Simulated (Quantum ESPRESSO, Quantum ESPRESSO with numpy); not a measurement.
## SiC (4H polytype, cell built by hand): Seebeck coefficient, 300 K against p-type doping, fitted and tested on a withheld row

System: SiC (4H polytype, cell built by hand), 4 Si and 4 C in the cell, space group P6_3mc. Cell as run: a = 3.078, b = 3.078, c = 10.075 Å, angles 90.0, 90.0, 120.0°, 8 atoms. From the study “Carriers in SiC (4H polytype, cell built by hand)”.

Method: DFT PBEsol, scalar-relativistic, plane waves, GBRV ultrasoft pseudopotentials (Quantum ESPRESSO 7.5). Settings shared by all rows: cutoff 45 Ry. Semilocal functionals usually give gaps that are too small, and light masses that are too light along with them. The cell was built by hand with ideal stacking and relaxed free-standing, without a substrate.

Mean of the diagonal.

Computed values, one withheld:

| p-type doping (cm⁻³) | Seebeck coefficient, 300 K (μV/K) |
| --- | --- |
| 1.000e17 | 811.5 |
| 1.000e18 | 613.2 |
| 3.000e18 | 518.6 |
| 1.000e19 | ? |
| 3.000e19 | 322.0 |
| 1.000e20 | 222.9 |
| 3.000e20 | 139.8 |
| 1.000e21 | 68.9 |

Q: What Seebeck coefficient, 300 K should the row at p-type doping = 1.000e19 cm⁻³ hold? Fit a suitable law to the other rows.

**Law.** For a non-degenerate semiconductor the Seebeck coefficient moves by (k/e) ln 10 = 198 μV/K for each decade of carriers, a straight line in log10 n. Only rows with |S| over 200 μV/K (a picked bound, near the onset of degeneracy) and past any maximum of |S| are used. In symbols, S = c0 + c1 log10 n, with Seebeck coefficient, 300 K in μV/K.

**Fit.** Least squares on 5 rows: the means are 18.5908 for log10 n and 497.64 for the value; the sums about the means are Sxx = 5.66383 and Sxy = -1112.76. So c1 = Sxy/Sxx = -196.468 and c0 = 497.64 − c1 × 18.5908 = 4150.14.

| p-type doping (cm⁻³) | log10 n | computed | fit | computed − fit |
| --- | --- | --- | --- | --- |
| 1.000e17 | 17 | 811.5 | 810.18 | 1.32 |
| 1.000e18 | 18 | 613.2 | 613.72 | -0.52 |
| 3.000e18 | 18.477 | 518.6 | 520.00 | -1.40 |
| 3.000e19 | 19.477 | 322.0 | 323.53 | -1.53 |
| 1.000e20 | 20 | 222.9 | 220.78 | 2.12 |

The slope is -196 μV/K a decade, 99 % of the non-degenerate 198.

**Prediction.** At p-type doping = 1.000e19 cm⁻³, log10 n = 19, so the law predicts 417.25 μV/K. The computed value is 415.4 μV/K, 1.85 below the prediction (0.4 % of it). The row lies between fitted rows, so this is an interpolation. The miss is 1.3 times the rms residual of the fit, 1.47.

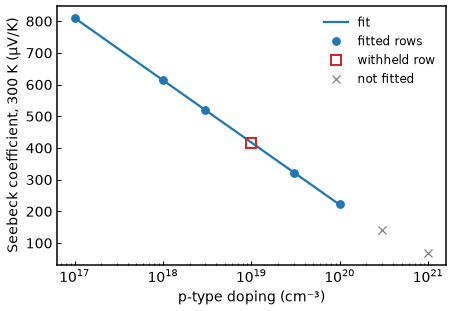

The rows, the fitted law and the withheld row.

Measured cost of this study's runs, whether or not they are used above (Quantum ESPRESSO's pw.x, PBEsol, SiC, 8 atoms, cutoff 45 Ry), all on 4 MPI ranks of Arm Neoverse V2, shared host:

| run | k-mesh | dense mesh | runs | wall time |
| --- | --- | --- | --- | --- |
| SCF | 6×6×2 | – | 1 | 5.3 s |
| cell relaxation | 9×9×4 | – | 1 | 53 s |
| SCF | 9×9×4 | – | 1 | 13 s |
| states at fixed density | 18×18×6 | 18×18×6 | 1 | 42 s |
| bands at fixed density | – | – | 2 | 21 to 41 s each |

Each time is that of one step. Some steps read the files of earlier runs, which need not all be listed here.

[Hosts, paths, dates, database ids (printed as entryN), source tags and the programs' standing remarks are cut or masked in the printed files.]
